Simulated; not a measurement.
# Si$_{2}$N$_{2}$H$_{10}$: molecular dynamics (part 1 of 4)

Si$_{2}$N$_{2}$H$_{10}$, computed with RKS r2SCAN-D4/cc-pVDZ.

It belongs to a series of runs on one base structure; here: dynamics from the highest image of the converged band. Figures and captions count atoms from 1; the log counts them from 0 in places.

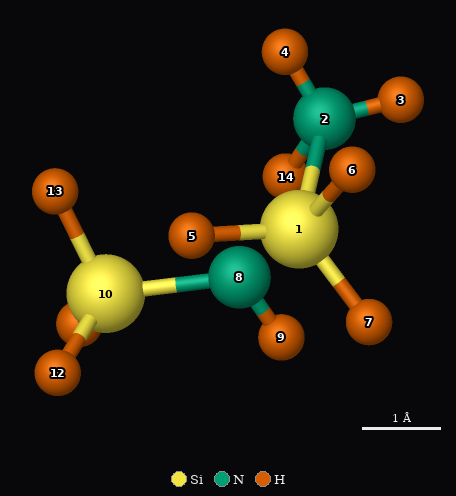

**Figure 1.** The starting structure (ball-and-stick view, seen at a tilt; atoms are numbered from 1 in the order of the input).

Key numbers

| quantity | value |
| --- | --- |
| outcome | finished |
| mean temperature over the second half | 695 K |
| trajectory | 200 steps, 100 fs |
| ensemble | nve |
| temperature in the input | 300.0 K |
| time step | 0.5 fs |
| potential energy (last step) | −18894.7774 eV |
| mean-field energy (last step) | −18894.7156 eV |
| largest force (length of the vector) (last step) | 4.378 eV/Å |
| hardware | 4 threads of AMD EPYC (Zen 5), 32 GiB of memory available, shared host |
| wall time | 2.5 min (CPU time 9.5 min) |
| peak memory | 0.23 GiB |

Remarks

So short a trajectory is not equilibrated.

Input file
```yaml
crystal:
  periodic: [false, false, false]
  atoms:
    - { symbol: Si, position_ang: [0.177278, -0.007006, 0.236136] }
    - { symbol: "N", position_ang: [-0.276564, -0.214143, 2.112179] }
    - { symbol: H, position_ang: [-1.272097, -0.358759, 2.297385] }
    - { symbol: H, position_ang: [0.041333, 0.557669, 2.70408] }
    - { symbol: H, position_ang: [1.490537, 0.657018, -0.064112] }
    - { symbol: H, position_ang: [-0.755648, 1.206106, 0.074617] }
    - { symbol: H, position_ang: [-0.477944, -0.932949, -0.749342] }
    - { symbol: "N", position_ang: [1.241748, -1.700496, 0.982598] }
    - { symbol: H, position_ang: [0.896646, -2.572965, 0.569704] }
    - { symbol: Si, position_ang: [2.99204, -1.664445, 1.100282] }
    - { symbol: H, position_ang: [3.545269, -2.930241, 1.694237] }
    - { symbol: H, position_ang: [3.694412, -1.440371, -0.2125] }
    - { symbol: H, position_ang: [3.355322, -0.52064, 2.003798] }
    - { symbol: H, position_ang: [0.429667, -1.155582, 2.03874] }
basis:
  gaussian: { orbitals: cc-pVDZ }
hamiltonian:
  xc: r2scan
  dispersion: d4
md:
  timestep: 0.5
  n_steps: 200
  ensemble: nve
  temperature: 300.0
  initial_velocities: maxwell_boltzmann
  seed: 2319
```

Launched with:
```bash
dft run input.yaml --threads 4 --pin off --max-ram 5120MiB --backend cpu --events-out ev --progress --plain --runs-dir out
```

Log
```
Engine: dft, x86_64-unknown-linux-gnu
Functional definition: r2SCAN
  parameter k0 = 0.174
  parameter k1 = 0.065
  parameter a1 = 4.9479
  exchange = r2scan_x(k0 = k0, k1 = k1, a1 = a1)
  correlation = r2scan_c
1452 factors; their error is unknown
mean field evaluation 1: about -18884.9932 eV, gradient 6.8e1 eV
mean field evaluation 2: about -18860.4570 eV, gradient 1.2e2 eV
mean field evaluation 4: about -18894.1048 eV, gradient 1.0e1 eV
mean field evaluation 8: about -18894.3160 eV, gradient 3.8e-1 eV
mean field evaluation 16: about -18894.2837 eV, gradient 9.9e-5 eV
mean field -18894.28371609 eV, -694.3521195610 hartree, gradient 1.4e-5 eV, S^2 0.000000; 0 other end points of the search recorded, 0 dependent functions left out
the calculation of the forces begins
reference -18894.28372854 eV, -694.3521200183 hartree; 26, 26 occupied and 88, 88 virtual orbitals, 1452 factors
md step     0: t =     0.00 fs  T =   300.0 K  F+E_penalty+E_count = -18894.36040387 eV  E_kin = 0.465336 eV  conserved = -18893.89506787 eV  (28 SCF iters)
these checks for a lower state are left out or cut short: starts, cluster_reference, orbital_swaps, neighbouring_geometries, increment
1452 factors; their error is unknown
mean field -18894.26681541 eV, -694.3514984724 hartree, gradient 1.2e-5 eV, S^2 0.000000; 0 other end points of the search recorded, 0 dependent functions left out
the calculation of the forces begins
reference -18894.26682784 eV, -694.3514989290 hartree; 26, 26 occupied and 88, 88 virtual orbitals, 1452 factors
md step     1: t =     0.50 fs  T =   289.3 K  F+E_penalty+E_count = -18894.34353637 eV  E_kin = 0.448664 eV  conserved = -18893.89487279 eV  (31 SCF iters)
[... from here on the SCF iterations and repeated set-up lines of each step are left out, up to the last step ...]
md step     2: t =     1.00 fs  T =   260.9 K  F+E_penalty+E_count = -18894.29857216 eV  E_kin = 0.404746 eV  conserved = -18893.89382574 eV  (31 SCF iters)
md step     3: t =     1.50 fs  T =   225.7 K  F+E_penalty+E_count = -18894.24248305 eV  E_kin = 0.350151 eV  conserved = -18893.89233247 eV  (32 SCF iters)
md step     4: t =     2.00 fs  T =   198.1 K  F+E_penalty+E_count = -18894.19849321 eV  E_kin = 0.307261 eV  conserved = -18893.89123261 eV  (31 SCF iters)
md step     5: t =     2.50 fs  T =   188.4 K  F+E_penalty+E_count = -18894.18343211 eV  E_kin = 0.292209 eV  conserved = -18893.89122310 eV  (31 SCF iters)
md step     6: t =     3.00 fs  T =   196.8 K  F+E_penalty+E_count = -18894.19750714 eV  E_kin = 0.305252 eV  conserved = -18893.89225483 eV  (31 SCF iters)
md step     7: t =     3.50 fs  T =   213.7 K  F+E_penalty+E_count = -18894.22499697 eV  E_kin = 0.331407 eV  conserved = -18893.89358986 eV  (31 SCF iters)
md step     8: t =     4.00 fs  T =   226.1 K  F+E_penalty+E_count = -18894.24508870 eV  E_kin = 0.350647 eV  conserved = -18893.89444150 eV  (31 SCF iters)
md step     9: t =     4.50 fs  T =   225.2 K  F+E_penalty+E_count = -18894.24380536 eV  E_kin = 0.349321 eV  conserved = -18893.89448392 eV  (31 SCF iters)
md step    10: t =     5.00 fs  T =   209.9 K  F+E_penalty+E_count = -18894.21942149 eV  E_kin = 0.325556 eV  conserved = -18893.89386571 eV  (31 SCF iters)
md step    11: t =     5.50 fs  T =   185.5 K  F+E_penalty+E_count = -18894.18068926 eV  E_kin = 0.287742 eV  conserved = -18893.89294680 eV  (31 SCF iters)
md step    12: t =     6.00 fs  T =   160.8 K  F+E_penalty+E_count = -18894.14150221 eV  E_kin = 0.249432 eV  conserved = -18893.89206989 eV  (30 SCF iters)
md step    13: t =     6.50 fs  T =   144.4 K  F+E_penalty+E_count = -18894.11549412 eV  E_kin = 0.224027 eV  conserved = -18893.89146734 eV  (30 SCF iters)
md step    14: t =     7.00 fs  T =   142.4 K  F+E_penalty+E_count = -18894.11219414 eV  E_kin = 0.220932 eV  conserved = -18893.89126197 eV  (31 SCF iters)
md step    15: t =     7.50 fs  T =   156.9 K  F+E_penalty+E_count = -18894.13491875 eV  E_kin = 0.243425 eV  conserved = -18893.89149347 eV  (31 SCF iters)
md step    16: t =     8.00 fs  T =   185.6 K  F+E_penalty+E_count = -18894.18009092 eV  E_kin = 0.287959 eV  conserved = -18893.89213207 eV  (30 SCF iters)
md step    17: t =     8.50 fs  T =   222.3 K  F+E_penalty+E_count = -18894.23781319 eV  E_kin = 0.344748 eV  conserved = -18893.89306518 eV  (31 SCF iters)
md step    18: t =     9.00 fs  T =   257.8 K  F+E_penalty+E_count = -18894.29387489 eV  E_kin = 0.399806 eV  conserved = -18893.89406893 eV  (27 SCF iters)
md step    19: t =     9.50 fs  T =   282.8 K  F+E_penalty+E_count = -18894.33353059 eV  E_kin = 0.438728 eV  conserved = -18893.89480222 eV  (31 SCF iters)
md step    20: t =    10.00 fs  T =   291.4 K  F+E_penalty+E_count = -18894.34691124 eV  E_kin = 0.452009 eV  conserved = -18893.89490244 eV  (31 SCF iters)
md step    21: t =    10.50 fs  T =   283.8 K  F+E_penalty+E_count = -18894.33442440 eV  E_kin = 0.440208 eV  conserved = -18893.89421605 eV  (30 SCF iters)
md step    22: t =    11.00 fs  T =   267.9 K  F+E_penalty+E_count = -18894.30864118 eV  E_kin = 0.415607 eV  conserved = -18893.89303409 eV  (30 SCF iters)
md step    23: t =    11.50 fs  T =   256.2 K  F+E_penalty+E_count = -18894.28943238 eV  E_kin = 0.397412 eV  conserved = -18893.89202079 eV  (30 SCF iters)
md step    24: t =    12.00 fs  T =   259.2 K  F+E_penalty+E_count = -18894.29379894 eV  E_kin = 0.402087 eV  conserved = -18893.89171197 eV  (30 SCF iters)
md step    25: t =    12.50 fs  T =   280.8 K  F+E_penalty+E_count = -18894.32770780 eV  E_kin = 0.435621 eV  conserved = -18893.89208711 eV  (29 SCF iters)
md step    26: t =    13.00 fs  T =   317.9 K  F+E_penalty+E_count = -18894.38590722 eV  E_kin = 0.493116 eV  conserved = -18893.89279158 eV  (29 SCF iters)
md step    27: t =    13.50 fs  T =   363.2 K  F+E_penalty+E_count = -18894.45694951 eV  E_kin = 0.563341 eV  conserved = -18893.89360880 eV  (30 SCF iters)
md step    28: t =    14.00 fs  T =   407.8 K  F+E_penalty+E_count = -18894.52705452 eV  E_kin = 0.632606 eV  conserved = -18893.89444832 eV  (28 SCF iters)
md step    29: t =    14.50 fs  T =   443.1 K  F+E_penalty+E_count = -18894.58238575 eV  E_kin = 0.687314 eV  conserved = -18893.89507218 eV  (28 SCF iters)
md step    30: t =    15.00 fs  T =   462.7 K  F+E_penalty+E_count = -18894.61285797 eV  E_kin = 0.717678 eV  conserved = -18893.89517955 eV  (29 SCF iters)
md step    31: t =    15.50 fs  T =   465.3 K  F+E_penalty+E_count = -18894.61640892 eV  E_kin = 0.721703 eV  conserved = -18893.89470566 eV  (29 SCF iters)
md step    32: t =    16.00 fs  T =   455.1 K  F+E_penalty+E_count = -18894.59986883 eV  E_kin = 0.705987 eV  conserved = -18893.89388148 eV  (29 SCF iters)
md step    33: t =    16.50 fs  T =   440.0 K  F+E_penalty+E_count = -18894.57554217 eV  E_kin = 0.682491 eV  conserved = -18893.89305150 eV  (29 SCF iters)
md step    34: t =    17.00 fs  T =   427.8 K  F+E_penalty+E_count = -18894.55599564 eV  E_kin = 0.663502 eV  conserved = -18893.89249326 eV  (29 SCF iters)
md step    35: t =    17.50 fs  T =   423.8 K  F+E_penalty+E_count = -18894.54974827 eV  E_kin = 0.657406 eV  conserved = -18893.89234263 eV  (29 SCF iters)
md step    36: t =    18.00 fs  T =   429.7 K  F+E_penalty+E_count = -18894.55911995 eV  E_kin = 0.666532 eV  conserved = -18893.89258824 eV  (29 SCF iters)
md step    37: t =    18.50 fs  T =   443.1 K  F+E_penalty+E_count = -18894.58042492 eV  E_kin = 0.687340 eV  conserved = -18893.89308524 eV  (27 SCF iters)
md step    38: t =    19.00 fs  T =   459.5 K  F+E_penalty+E_count = -18894.60628782 eV  E_kin = 0.712698 eV  conserved = -18893.89359002 eV  (28 SCF iters)
md step    39: t =    19.50 fs  T =   474.2 K  F+E_penalty+E_count = -18894.62945961 eV  E_kin = 0.735613 eV  conserved = -18893.89384614 eV  (28 SCF iters)
md step    40: t =    20.00 fs  T =   485.4 K  F+E_penalty+E_count = -18894.64663298 eV  E_kin = 0.752865 eV  conserved = -18893.89376813 eV  (28 SCF iters)
md step    41: t =    20.50 fs  T =   493.8 K  F+E_penalty+E_count = -18894.65957119 eV  E_kin = 0.765982 eV  conserved = -18893.89358960 eV  (28 SCF iters)
md step    42: t =    21.00 fs  T =   501.4 K  F+E_penalty+E_count = -18894.67154412 eV  E_kin = 0.777787 eV  conserved = -18893.89375758 eV  (28 SCF iters)
md step    43: t =    21.50 fs  T =   507.1 K  F+E_penalty+E_count = -18894.68106253 eV  E_kin = 0.786628 eV  conserved = -18893.89443463 eV  (28 SCF iters)
md step    44: t =    22.00 fs  T =   506.0 K  F+E_penalty+E_count = -18894.67989456 eV  E_kin = 0.784819 eV  conserved = -18893.89507547 eV  (28 SCF iters)
md step    45: t =    22.50 fs  T =   494.1 K  F+E_penalty+E_count = -18894.66116061 eV  E_kin = 0.766418 eV  conserved = -18893.89474260 eV  (28 SCF iters)
md step    46: t =    23.00 fs  T =   476.2 K  F+E_penalty+E_count = -18894.63192444 eV  E_kin = 0.738597 eV  conserved = -18893.89332742 eV  (28 SCF iters)
md step    47: t =    23.50 fs  T =   465.1 K  F+E_penalty+E_count = -18894.61358895 eV  E_kin = 0.721444 eV  conserved = -18893.89214454 eV  (28 SCF iters)
md step    48: t =    24.00 fs  T =   470.9 K  F+E_penalty+E_count = -18894.62293395 eV  E_kin = 0.730377 eV  conserved = -18893.89255734 eV  (28 SCF iters)
md step    49: t =    24.50 fs  T =   489.5 K  F+E_penalty+E_count = -18894.65338025 eV  E_kin = 0.759235 eV  conserved = -18893.89414495 eV  (28 SCF iters)
md step    50: t =    25.00 fs  T =   506.3 K  F+E_penalty+E_count = -18894.68071999 eV  E_kin = 0.785386 eV  conserved = -18893.89533446 eV  (28 SCF iters)
md step    51: t =    25.50 fs  T =   509.4 K  F+E_penalty+E_count = -18894.68536019 eV  E_kin = 0.790082 eV  conserved = -18893.89527778 eV  (29 SCF iters)
md step    52: t =    26.00 fs  T =   497.2 K  F+E_penalty+E_count = -18894.66558613 eV  E_kin = 0.771285 eV  conserved = -18893.89430117 eV  (28 SCF iters)
md step    53: t =    26.50 fs  T =   477.6 K  F+E_penalty+E_count = -18894.63403398 eV  E_kin = 0.740887 eV  conserved = -18893.89314741 eV  (29 SCF iters)
md step    54: t =    27.00 fs  T =   460.8 K  F+E_penalty+E_count = -18894.60707286 eV  E_kin = 0.714724 eV  conserved = -18893.89234914 eV  (29 SCF iters)
md step    55: t =    27.50 fs  T =   454.1 K  F+E_penalty+E_count = -18894.59650792 eV  E_kin = 0.704417 eV  conserved = -18893.89209078 eV  (29 SCF iters)
md step    56: t =    28.00 fs  T =   460.4 K  F+E_penalty+E_count = -18894.60635912 eV  E_kin = 0.714065 eV  conserved = -18893.89229419 eV  (29 SCF iters)
md step    57: t =    28.50 fs  T =   477.7 K  F+E_penalty+E_count = -18894.63377418 eV  E_kin = 0.741038 eV  conserved = -18893.89273659 eV  (28 SCF iters)
md step    58: t =    29.00 fs  T =   502.3 K  F+E_penalty+E_count = -18894.67229707 eV  E_kin = 0.779127 eV  conserved = -18893.89317038 eV  (29 SCF iters)
md step    59: t =    29.50 fs  T =   530.0 K  F+E_penalty+E_count = -18894.71556061 eV  E_kin = 0.822098 eV  conserved = -18893.89346295 eV  (29 SCF iters)
md step    60: t =    30.00 fs  T =   558.0 K  F+E_penalty+E_count = -18894.75923415 eV  E_kin = 0.865522 eV  conserved = -18893.89371232 eV  (29 SCF iters)
md step    61: t =    30.50 fs  T =   583.8 K  F+E_penalty+E_count = -18894.79965917 eV  E_kin = 0.905477 eV  conserved = -18893.89418228 eV  (28 SCF iters)
md step    62: t =    31.00 fs  T =   603.0 K  F+E_penalty+E_count = -18894.83034393 eV  E_kin = 0.935378 eV  conserved = -18893.89496642 eV  (28 SCF iters)
md step    63: t =    31.50 fs  T =   609.7 K  F+E_penalty+E_count = -18894.84126267 eV  E_kin = 0.945669 eV  conserved = -18893.89559405 eV  (28 SCF iters)
md step    64: t =    32.00 fs  T =   600.2 K  F+E_penalty+E_count = -18894.82613473 eV  E_kin = 0.930973 eV  conserved = -18893.89516155 eV  (28 SCF iters)
md step    65: t =    32.50 fs  T =   581.1 K  F+E_penalty+E_count = -18894.79477345 eV  E_kin = 0.901381 eV  conserved = -18893.89339294 eV  (28 SCF iters, 3 dispersion substeps)
md step    66: t =    33.00 fs  T =   569.6 K  F+E_penalty+E_count = -18894.77522495 eV  E_kin = 0.883577 eV  conserved = -18893.89164821 eV  (28 SCF iters, 3 dispersion substeps)
md step    67: t =    33.50 fs  T =   581.2 K  F+E_penalty+E_count = -18894.79326330 eV  E_kin = 0.901438 eV  conserved = -18893.89182527 eV  (28 SCF iters, 3 dispersion substeps)
md step    68: t =    34.00 fs  T =   613.8 K  F+E_penalty+E_count = -18894.84596451 eV  E_kin = 0.952100 eV  conserved = -18893.89386411 eV  (28 SCF iters, 3 dispersion substeps)
md step    69: t =    34.50 fs  T =   649.1 K  F+E_penalty+E_count = -18894.90261195 eV  E_kin = 1.006814 eV  conserved = -18893.89579777 eV  (29 SCF iters, 3 dispersion substeps)
md step    70: t =    35.00 fs  T =   668.0 K  F+E_penalty+E_count = -18894.93235030 eV  E_kin = 1.036136 eV  conserved = -18893.89621402 eV  (29 SCF iters, 3 dispersion substeps)
md step    71: t =    35.50 fs  T =   664.3 K  F+E_penalty+E_count = -18894.92569840 eV  E_kin = 1.030415 eV  conserved = -18893.89528339 eV  (29 SCF iters, 3 dispersion substeps)
md step    72: t =    36.00 fs  T =   644.7 K  F+E_penalty+E_count = -18894.89383599 eV  E_kin = 0.999931 eV  conserved = -18893.89390499 eV  (29 SCF iters, 3 dispersion substeps)
md step    73: t =    36.50 fs  T =   621.0 K  F+E_penalty+E_count = -18894.85607734 eV  E_kin = 0.963287 eV  conserved = -18893.89279071 eV  (29 SCF iters, 3 dispersion substeps)
md step    74: t =    37.00 fs  T =   603.8 K  F+E_penalty+E_count = -18894.82886917 eV  E_kin = 0.936638 eV  conserved = -18893.89223109 eV  (29 SCF iters, 3 dispersion substeps)
md step    75: t =    37.50 fs  T =   598.7 K  F+E_penalty+E_count = -18894.82079412 eV  E_kin = 0.928594 eV  conserved = -18893.89220022 eV  (29 SCF iters, 3 dispersion substeps)
md step    76: t =    38.00 fs  T =   606.0 K  F+E_penalty+E_count = -18894.83250276 eV  E_kin = 0.939984 eV  conserved = -18893.89251839 eV  (29 SCF iters, 3 dispersion substeps)
md step    77: t =    38.50 fs  T =   622.9 K  F+E_penalty+E_count = -18894.85924059 eV  E_kin = 0.966261 eV  conserved = -18893.89297966 eV  (28 SCF iters, 3 dispersion substeps)
md step    78: t =    39.00 fs  T =   645.0 K  F+E_penalty+E_count = -18894.89393138 eV  E_kin = 1.000472 eV  conserved = -18893.89345891 eV  (28 SCF iters, 3 dispersion substeps)
md step    79: t =    39.50 fs  T =   667.4 K  F+E_penalty+E_count = -18894.92913518 eV  E_kin = 1.035157 eV  conserved = -18893.89397801 eV  (28 SCF iters, 3 dispersion substeps)
md step    80: t =    40.00 fs  T =   684.9 K  F+E_penalty+E_count = -18894.95695204 eV  E_kin = 1.062300 eV  conserved = -18893.89465174 eV  (28 SCF iters, 3 dispersion substeps)
md step    81: t =    40.50 fs  T =   691.3 K  F+E_penalty+E_count = -18894.96781000 eV  E_kin = 1.072361 eV  conserved = -18893.89544881 eV  (28 SCF iters, 3 dispersion substeps)
md step    82: t =    41.00 fs  T =   680.7 K  F+E_penalty+E_count = -18894.95166474 eV  E_kin = 1.055784 eV  conserved = -18893.89588059 eV  (28 SCF iters, 3 dispersion substeps)
md step    83: t =    41.50 fs  T =   651.5 K  F+E_penalty+E_count = -18894.90563114 eV  E_kin = 1.010539 eV  conserved = -18893.89509191 eV  (28 SCF iters, 3 dispersion substeps)
md step    84: t =    42.00 fs  T =   614.2 K  F+E_penalty+E_count = -18894.84555144 eV  E_kin = 0.952659 eV  conserved = -18893.89289204 eV  (28 SCF iters, 3 dispersion substeps)
md step    85: t =    42.50 fs  T =   590.3 K  F+E_penalty+E_count = -18894.80643157 eV  E_kin = 0.915551 eV  conserved = -18893.89088069 eV  (28 SCF iters, 3 dispersion substeps)
md step    86: t =    43.00 fs  T =   597.6 K  F+E_penalty+E_count = -18894.81811955 eV  E_kin = 0.926889 eV  conserved = -18893.89123034 eV  (28 SCF iters, 3 dispersion substeps)
md step    87: t =    43.50 fs  T =   632.7 K  F+E_penalty+E_count = -18894.87511405 eV  E_kin = 0.981354 eV  conserved = -18893.89376019 eV  (28 SCF iters, 3 dispersion substeps)
md step    88: t =    44.00 fs  T =   672.5 K  F+E_penalty+E_count = -18894.93925904 eV  E_kin = 1.043179 eV  conserved = -18893.89607998 eV  (28 SCF iters, 3 dispersion substeps)
md step    89: t =    44.50 fs  T =   694.2 K  F+E_penalty+E_count = -18894.97340449 eV  E_kin = 1.076829 eV  conserved = -18893.89657567 eV  (28 SCF iters, 3 dispersion substeps)
md step    90: t =    45.00 fs  T =   690.2 K  F+E_penalty+E_count = -18894.96616785 eV  E_kin = 1.070642 eV  conserved = -18893.89552632 eV  (28 SCF iters, 3 dispersion substeps)
md step    91: t =    45.50 fs  T =   668.0 K  F+E_penalty+E_count = -18894.93006251 eV  E_kin = 1.036079 eV  conserved = -18893.89398301 eV  (28 SCF iters, 3 dispersion substeps)
md step    92: t =    46.00 fs  T =   640.8 K  F+E_penalty+E_count = -18894.88675214 eV  E_kin = 0.994023 eV  conserved = -18893.89272866 eV  (28 SCF iters, 3 dispersion substeps)
md step    93: t =    46.50 fs  T =   620.7 K  F+E_penalty+E_count = -18894.85486285 eV  E_kin = 0.962808 eV  conserved = -18893.89205494 eV  (28 SCF iters, 3 dispersion substeps)
md step    94: t =    47.00 fs  T =   614.3 K  F+E_penalty+E_count = -18894.84481044 eV  E_kin = 0.952886 eV  conserved = -18893.89192449 eV  (28 SCF iters, 3 dispersion substeps)
md step    95: t =    47.50 fs  T =   623.2 K  F+E_penalty+E_count = -18894.85881867 eV  E_kin = 0.966655 eV  conserved = -18893.89216412 eV  (28 SCF iters, 3 dispersion substeps)
md step    96: t =    48.00 fs  T =   645.1 K  F+E_penalty+E_count = -18894.89330341 eV  E_kin = 1.000703 eV  conserved = -18893.89260061 eV  (28 SCF iters, 3 dispersion substeps)
md step    97: t =    48.50 fs  T =   675.8 K  F+E_penalty+E_count = -18894.94146085 eV  E_kin = 1.048310 eV  conserved = -18893.89315107 eV  (27 SCF iters, 3 dispersion substeps)
md step    98: t =    49.00 fs  T =   709.7 K  F+E_penalty+E_count = -18894.99463414 eV  E_kin = 1.100778 eV  conserved = -18893.89385613 eV  (28 SCF iters, 3 dispersion substeps)
md step    99: t =    49.50 fs  T =   739.6 K  F+E_penalty+E_count = -18895.04201561 eV  E_kin = 1.147219 eV  conserved = -18893.89479613 eV  (28 SCF iters, 3 dispersion substeps)
md step   100: t =    50.00 fs  T =   757.0 K  F+E_penalty+E_count = -18895.07007788 eV  E_kin = 1.174248 eV  conserved = -18893.89582979 eV  (28 SCF iters, 3 dispersion substeps)
md step   101: t =    50.50 fs  T =   753.8 K  F+E_penalty+E_count = -18895.06555118 eV  E_kin = 1.169259 eV  conserved = -18893.89629251 eV  (28 SCF iters, 3 dispersion substeps)
```
